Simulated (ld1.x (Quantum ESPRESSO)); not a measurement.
# Pseudopotential generation for Tm: TM, PBE, part 2 of 2

Aim: build the potential from the settings below, then test how well it stands in for the atom: other configurations, scattering, ghost states and the plane-wave cutoff that it needs.

ld1.x (Quantum ESPRESSO) 7.5; PBE, scalar-relativistic. Earlier steps stand in the parts before.

## (3) Configuration tests

The input, Tm.test.in:

```
 &input
   title='Tm', zed=69., rel=1, dft='PBE', iswitch=2,
   config='[Xe] 4f13 5d0 6s0 6p0'
 /
 &test
   file_pseudo='Tm.UPF', nconf=8,
   configts(1)='4f13 5d0 6s0 6p0',
   configts(2)='4f13 5d0 6s2 6p0',
   configts(3)='4f13 5d0 6s1 6p0',
   configts(4)='4f12 5d0 6s0 6p0',
   configts(5)='4f13 5d1 6s1 6p0',
   configts(6)='4f13 5d0 6s1 6p1',
   configts(7)='4f13 5d1 6s0 6p0',
   configts(8)='4f13 5d0.5 6s1.5 6p0'
 /
```

On the command line:

```
$ ld1.x < Tm.test.in > Tm.test.out
```

Tm.test.out, the pseudopotential blocks, each with the warnings that came before it:

```text
     ---------------------- Testing the pseudopotential ----------------------

     Tm
     scalar relativistic calculation

     atomic number is 69.00   valence charge is 15.00
     dft =PBE   lsd =0 sic =0 latt =0  beta=0.20 tr2=1.0E-14
     mesh =1269 r(mesh) = 101.07810 xmin = -7.00 dx = 0.01250

     n l     nl             e AE (Ry)        e PS (Ry)    De AE-PS (Ry)
     4 3     4F   1(13.00)       -1.29020       -1.29018       -0.00002
     3 2     5D   1( 0.00)       -0.98717       -0.98717       -0.00000
     1 0     6S   1( 0.00)       -1.10751       -1.10751       -0.00000
     2 1     6P   1( 0.00)       -0.76244       -0.76244       -0.00000

     eps = 6.9E-16  iter =  7

     Etot =  -27133.583487 Ry,  -13566.791744 Ha, -369171.210254 eV
     Etotps =  -200.799846 Ry,    -100.399923 Ha,   -2732.021087 eV

     Ekin =     489.890931 Ry,     244.945465 Ha,    6665.305667 eV
     Encl =    -395.150729 Ry,    -197.575364 Ha,   -5376.299556 eV
     Ehrt =     192.108864 Ry,      96.054432 Ha,    2613.774246 eV
     Ecxc =     -27.226533 Ry,     -13.613267 Ha,    -370.435853 eV
     Epseu=    -460.422379 Ry,    -230.211189 Ha,   -6264.365591 eV

     ---------------------- End of pseudopotential test ----------------------

     ---------------------- Testing the pseudopotential ----------------------

     Tm
     scalar relativistic calculation

     atomic number is 69.00   valence charge is 15.00
     dft =PBE   lsd =0 sic =0 latt =0  beta=0.20 tr2=1.0E-14
     mesh =1269 r(mesh) = 101.07810 xmin = -7.00 dx = 0.01250

     n l     nl             e AE (Ry)        e PS (Ry)    De AE-PS (Ry)
     4 3     4F   1(13.00)       -0.22716       -0.22690       -0.00026
     3 2     5D   1( 0.00)       -0.05795       -0.07092        0.01298  !
     1 0     6S   1( 2.00)       -0.28474       -0.31267        0.02792  !
     2 1     6P   1( 0.00)       -0.08229       -0.09064        0.00835  !

     eps = 9.8E-15  iter = 28

     Etot =  -27134.947358 Ry,  -13567.473679 Ha, -369189.766667 eV
     Etotps =  -202.214800 Ry,    -101.107400 Ha,   -2751.272509 eV
     dEtot_ae =      -1.363871 Ry
     dEtot_ps =      -1.414953 Ry,   Delta E=       0.051082 Ry

     Ekin =     488.007089 Ry,     244.003545 Ha,    6639.674699 eV
     Encl =    -411.246659 Ry,    -205.623330 Ha,   -5595.295845 eV
     Ehrt =     206.870330 Ry,     103.435165 Ha,    2814.614228 eV
     Ecxc =     -27.736058 Ry,     -13.868029 Ha,    -377.368288 eV
     Epseu=    -458.109502 Ry,    -229.054751 Ha,   -6232.897303 eV

     ---------------------- End of pseudopotential test ----------------------

     ---------------------- Testing the pseudopotential ----------------------

     Tm
     scalar relativistic calculation

     atomic number is 69.00   valence charge is 15.00
     dft =PBE   lsd =0 sic =0 latt =0  beta=0.20 tr2=1.0E-14
     mesh =1269 r(mesh) = 101.07810 xmin = -7.00 dx = 0.01250

     n l     nl             e AE (Ry)        e PS (Ry)    De AE-PS (Ry)
     4 3     4F   1(13.00)       -0.71642       -0.72105        0.00462
     3 2     5D   1( 0.00)       -0.48238       -0.50298        0.02060  !
     1 0     6S   1( 1.00)       -0.67366       -0.70616        0.03251  !
     2 1     6P   1( 0.00)       -0.40459       -0.42558        0.02100  !

     eps = 9.7E-15  iter = 16

     Etot =  -27134.472786 Ry,  -13567.236393 Ha, -369183.309784 eV
     Etotps =  -201.707704 Ry,    -100.853852 Ha,   -2744.373118 eV
     dEtot_ae =      -0.889299 Ry
     dEtot_ps =      -0.907858 Ry,   Delta E=       0.018558 Ry

     Ekin =     488.676853 Ry,     244.338426 Ha,    6648.787294 eV
     Encl =    -403.743340 Ry,    -201.871670 Ha,   -5493.207978 eV
     Ehrt =     199.775734 Ry,      99.887867 Ha,    2718.087325 eV
     Ecxc =     -27.464425 Ry,     -13.732212 Ha,    -373.672538 eV
     Epseu=    -458.952526 Ry,    -229.476263 Ha,   -6244.367221 eV

     ---------------------- End of pseudopotential test ----------------------

     Warning: n=1, l=0 expected 0 nodes, found 1
     Warning: n=4, l=3 expected 0 nodes, found 1
     ---------------------- Testing the pseudopotential ----------------------

     Tm
     scalar relativistic calculation

     atomic number is 69.00   valence charge is 15.00
     dft =PBE   lsd =0 sic =0 latt =0  beta=0.20 tr2=1.0E-14
     mesh =1269 r(mesh) = 101.07810 xmin = -7.00 dx = 0.01250

     n l     nl             e AE (Ry)        e PS (Ry)    De AE-PS (Ry)
     4 3     4F   1(12.00)       -2.62687       -3.01793        0.39105  !
     3 2     5D   1( 0.00)       -1.83937       -1.89420        0.05483  !
     1 0     6S   1( 0.00)       -1.76110       -2.28943        0.52833  !
     2 1     6P   1( 0.00)       -1.31400       -1.31217       -0.00183

     eps = 3.3E-16  iter = 13

     Etot =  -27131.641578 Ry,  -13565.820789 Ha, -369144.789227 eV
     Etotps =  -198.676822 Ry,     -99.338411 Ha,   -2703.135868 eV
     dEtot_ae =       1.941910 Ry
     dEtot_ps =       2.123024 Ry,   Delta E=      -0.181115 Ry

     Ekin =     468.521993 Ry,     234.260996 Ha,    6374.566452 eV
     Encl =    -372.501062 Ry,    -186.250531 Ha,   -5068.135136 eV
     Ehrt =     169.992444 Ry,      84.996222 Ha,    2312.865031 eV
     Ecxc =     -25.425555 Ry,     -12.712777 Ha,    -345.932298 eV
     Epseu=    -439.264642 Ry,    -219.632321 Ha,   -5976.499918 eV

     ---------------------- End of pseudopotential test ----------------------

     ---------------------- Testing the pseudopotential ----------------------

     Tm
     scalar relativistic calculation

     atomic number is 69.00   valence charge is 15.00
     dft =PBE   lsd =0 sic =0 latt =0  beta=0.20 tr2=1.0E-14
     mesh =1269 r(mesh) = 101.07810 xmin = -7.00 dx = 0.01250

     n l     nl             e AE (Ry)        e PS (Ry)    De AE-PS (Ry)
     4 3     4F   1(13.00)       -0.20187       -0.18587       -0.01599  !
     3 2     5D   1( 1.00)       -0.05549       -0.06297        0.00748  !
     1 0     6S   1( 1.00)       -0.28454       -0.30654        0.02199  !
     2 1     6P   1( 0.00)       -0.09056       -0.09503        0.00447

     eps = 9.4E-15  iter = 26

     Etot =  -27134.719332 Ry,  -13567.359666 Ha, -369186.664205 eV
     Etotps =  -201.971771 Ry,    -100.985885 Ha,   -2747.965929 eV
     dEtot_ae =      -1.135844 Ry
     dEtot_ps =      -1.171924 Ry,   Delta E=       0.036080 Ry

     Ekin =     488.019509 Ry,     244.009755 Ha,    6639.843682 eV
     Encl =    -411.030815 Ry,    -205.515407 Ha,   -5592.359133 eV
     Ehrt =     207.415025 Ry,     103.707512 Ha,    2822.025173 eV
     Ecxc =     -27.727517 Ry,     -13.863759 Ha,    -377.252089 eV
     Epseu=    -458.647972 Ry,    -229.323986 Ha,   -6240.223562 eV

     ---------------------- End of pseudopotential test ----------------------

     ---------------------- Testing the pseudopotential ----------------------

     Tm
     scalar relativistic calculation

     atomic number is 69.00   valence charge is 15.00
     dft =PBE   lsd =0 sic =0 latt =0  beta=0.20 tr2=1.0E-14
     mesh =1269 r(mesh) = 101.07810 xmin = -7.00 dx = 0.01250

     n l     nl             e AE (Ry)        e PS (Ry)    De AE-PS (Ry)
     4 3     4F   1(13.00)       -0.34072       -0.33137       -0.00936  !
     3 2     5D   1( 0.00)       -0.13641       -0.14352        0.00711  !
     1 0     6S   1( 1.00)       -0.34910       -0.37098        0.02188  !
     2 1     6P   1( 1.00)       -0.13167       -0.13999        0.00832  !

     eps = 5.6E-17  iter = 20

     Etot =  -27134.737379 Ry,  -13567.368690 Ha, -369186.909757 eV
     Etotps =  -201.987996 Ry,    -100.993998 Ha,   -2748.186687 eV
     dEtot_ae =      -1.153892 Ry
     dEtot_ps =      -1.188150 Ry,   Delta E=       0.034257 Ry

     Ekin =     488.620514 Ry,     244.310257 Ha,    6648.020769 eV
     Encl =    -409.575398 Ry,    -204.787699 Ha,   -5572.557179 eV
     Ehrt =     205.382103 Ry,     102.691052 Ha,    2794.365872 eV
     Ecxc =     -27.678375 Ry,     -13.839187 Ha,    -376.583475 eV
     Epseu=    -458.736840 Ry,    -229.368420 Ha,   -6241.432674 eV

     ---------------------- End of pseudopotential test ----------------------

     BEWARE! Errors in PS-KS equations
     ---------------------- Testing the pseudopotential ----------------------

     Tm
     scalar relativistic calculation

     atomic number is 69.00   valence charge is 15.00
     dft =PBE   lsd =0 sic =0 latt =0  beta=0.20 tr2=1.0E-14
     mesh =1269 r(mesh) = 101.07810 xmin = -7.00 dx = 0.01250

     n l     nl             e AE (Ry)        e PS (Ry)    De AE-PS (Ry)
     4 3     4F   1(13.00)       -0.60915       -0.59825       -0.01091  !
     3 2     5D   1( 1.00)       -0.41635       -0.43276        0.01640  !
     1 0     6S   1( 0.00)       -0.62698       -0.64972        0.02274  !
     2 1     6P   1( 0.00)       -0.37412       -0.38630        0.01219  !

     eps = 2.4E-15  iter = 12

     Etot =  -27134.271495 Ry,  -13567.135747 Ha, -369180.571072 eV
     Etotps =  -201.497445 Ry,    -100.748722 Ha,   -2741.512401 eV
     dEtot_ae =      -0.688007 Ry
     dEtot_ps =      -0.697599 Ry,   Delta E=       0.009591 Ry

     Ekin =     488.644427 Ry,     244.322213 Ha,    6648.346118 eV
     Encl =    -404.311899 Ry,    -202.155949 Ha,   -5500.943618 eV
     Ehrt =     201.455184 Ry,     100.727592 Ha,    2740.937407 eV
     Ecxc =     -27.525688 Ry,     -13.762844 Ha,    -374.506060 eV
     Epseu=    -459.759469 Ry,    -229.879735 Ha,   -6255.346247 eV

     ---------------------- End of pseudopotential test ----------------------

     ---------------------- Testing the pseudopotential ----------------------

     Tm
     scalar relativistic calculation

     atomic number is 69.00   valence charge is 15.00
     dft =PBE   lsd =0 sic =0 latt =0  beta=0.20 tr2=1.0E-14
     mesh =1269 r(mesh) = 101.07810 xmin = -7.00 dx = 0.01250

     n l     nl             e AE (Ry)        e PS (Ry)    De AE-PS (Ry)
     4 3     4F   1(13.00)       -0.21033       -0.20236       -0.00797  !
     3 2     5D   1( 0.50)       -0.05430       -0.06465        0.01035  !
     1 0     6S   1( 1.50)       -0.28268       -0.30786        0.02518  !
     2 1     6P   1( 0.00)       -0.08541       -0.09177        0.00636  !

     eps = 9.7E-15  iter = 24

     Etot =  -27134.833619 Ry,  -13567.416809 Ha, -369188.219163 eV
     Etotps =  -202.093503 Ry,    -101.046751 Ha,   -2749.622183 eV
     dEtot_ae =      -1.250132 Ry
     dEtot_ps =      -1.293657 Ry,   Delta E=       0.043525 Ry

     Ekin =     488.007188 Ry,     244.003594 Ha,    6639.676042 eV
     Encl =    -411.177686 Ry,    -205.588843 Ha,   -5594.357417 eV
     Ehrt =     207.198834 Ry,     103.599417 Ha,    2819.083752 eV
     Ecxc =     -27.732321 Ry,     -13.866160 Ha,    -377.317443 eV
     Epseu=    -458.389518 Ry,    -229.194759 Ha,   -6236.707117 eV

     ---------------------- End of pseudopotential test ----------------------
```

1 test gave no usable energy difference (4f13 5d1 6s0 6p0).

The tests as a table, with energies relative to 4f13 5d0 6s0 6p0. A star marks tests that logged a warning.

```tsv
valence configuration	charge	ΔE all-electron (eV)	error AE − PS (meV)
4f13 5d0 6s2 6p0	0	-18.556	+695
4f13 5d0 6s1 6p0	+1	-12.100	+252
4f12 5d0 6s0 6p0 *	+3	26.421	-2464
4f13 5d1 6s1 6p0	0	-15.454	+491
4f13 5d0 6s1 6p1	0	-15.700	+466
4f13 5d0.5 6s1.5 6p0	0	-17.009	+592
```

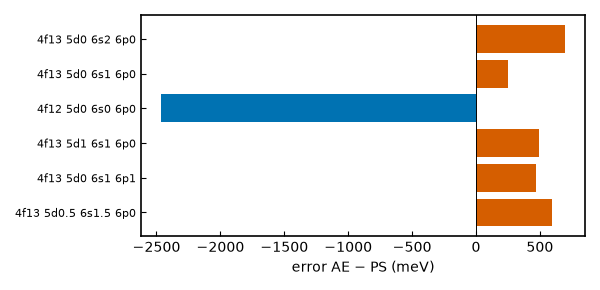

Error of the potential in each test configuration.

## (4) Scattering by logarithmic derivatives

Taken from the files of the generation run. The phase is arctan(r·u′/u) with u = r·R, unwrapped, with energies in Ry. A pole is an energy at which the radial function vanishes at the test radius. The pseudo phase is shifted by a multiple of π to meet the all-electron one at the reference energy. Levels narrower than the energy grid can be missing from the poles. The last column is the largest difference on the grid between −1 and +1 Ry.

```tsv
channel	radius (bohr)	reference (Ry)	poles AE	poles PS	window around the reference with phases within 0.05 rad (Ry)	largest difference near zero (rad)
s	2.96	-1.11	1.03	-0.45, 1.99	below -0.8	3.048
p	2.96	-0.76	-2.95, 2.39	2.21	-2.4 to -0.2	0.070
d	2.96	-0.99	-0.36, 4.79	-0.35	below 0.8	0.056
f	2.96	-1.29	-1.27, 2.47	-1.27, 4.97	below -0.6	1.268
```

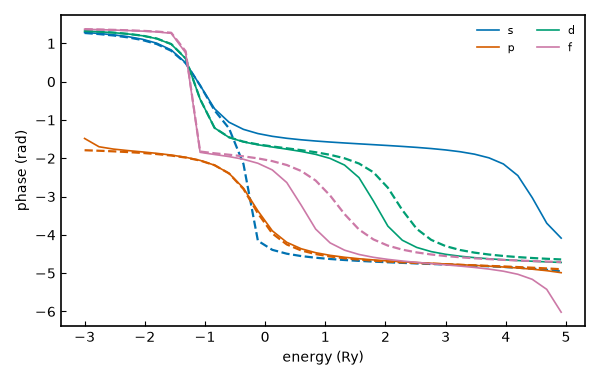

Phases by channel: all-electron solid, pseudo dashed.

## (5) Cutoff and ghost test in a Bessel basis

This step uses the generator's waves and projectors in a separate script. Basis: spherical Bessel functions vanishing at 20 bohr, q² up to the cutoff; potential fixed at the reference.

All-electron valence levels (Ry): 6p -0.7624, 5d -0.9872, 4f -1.2902, 6s -1.1075. The lowest levels of each channel (Ry) by cutoff; the last column sums, over occupied levels, occupation times the distance from the level at 400 Ry. A positive value at high cutoff is not a bound level.

```tsv
cutoff (Ry)	p #1	p #2	d #1	f #1	s #1	Σ f·Δε (mRy)
8	-3.7869	-0.6329	-0.8529	-0.2785	-1.0598	13146.1
15	-7.5413	-0.7552	-0.9702	-0.2790	-1.0992	13139.6
25	-7.5966	-0.7608	-0.9870	-0.2791	-1.1051	13138.8
40	-7.7664	-0.7623	-0.9872	-0.2792	-1.1060	13137.3
55	-7.8292	-0.7624	-0.9872	-0.2792	-1.1070	13137.1
90	-7.8797	-0.7624	-0.9872	-0.2794	-1.1074	13134.7
120	-7.8811	-0.7624	-0.9872	-0.2799	-1.1075	13127.3
180	-7.8814	-0.7624	-0.9872	-0.7628	-1.1075	6850.6
260	-7.8815	-0.7624	-0.9872	-1.2754	-1.1075	186.3
400	-7.8816	-0.7624	-0.9872	-1.2897	-1.1075	0.0
```

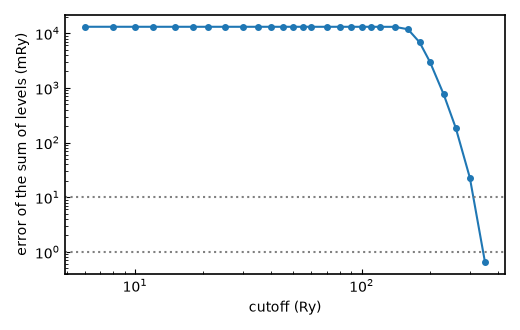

Occupation-weighted error of the valence levels against the cutoff; the dotted lines mark 10 and 1 mRy.

The sum stays within 10 mRy only somewhere over 300 Ry and within 1 mRy only somewhere over 300 Ry. The sum leaves out empty levels, which can need more. Ghost test: ghost state, bound below the all-electron valence or empty levels of the same l: p at -107.2 eV.

## (6) What came out

The summary covers parts 1 to 2.

```
                                                quantity                                                                              value
               cutoffs for 10 and 1 mRy, occupied levels                                                        over 300 Ry and over 300 Ry
                                            bound ghosts                                                                    p at -107.23 eV
                            largest test error (AE − PS)  -2464 meV, for 4f12 5d0 6s0 6p0 (one of 2 tests with a warning) (1 test unsolved)
largest phase difference near zero energy, channels read                                                                          3.048 rad
```

**Reading.** A bound ghost (p) makes it unfit for use: electrons can fall into a state that the atom doesn't have. By total energies transferability is poor: the largest error is 2464 meV on 26.4 eV, for 4f12 5d0 6s0 6p0. Of the tests 1 gave no usable energy difference, which is a warning in itself. By its cutoff, over 300 Ry for the looser tolerance, it is very hard. Near zero energy the largest phase difference among the channels read is 3.05 rad, in the s channel. A step near π is an extra or missing state, not a misfit of shape. The pseudo curves have a pole with no partner nearby in the atom's: s at -0.45 Ry.

The calculation behind this took 2.7 s on one thread of Arm Neoverse V1. The machine was shared with other jobs.
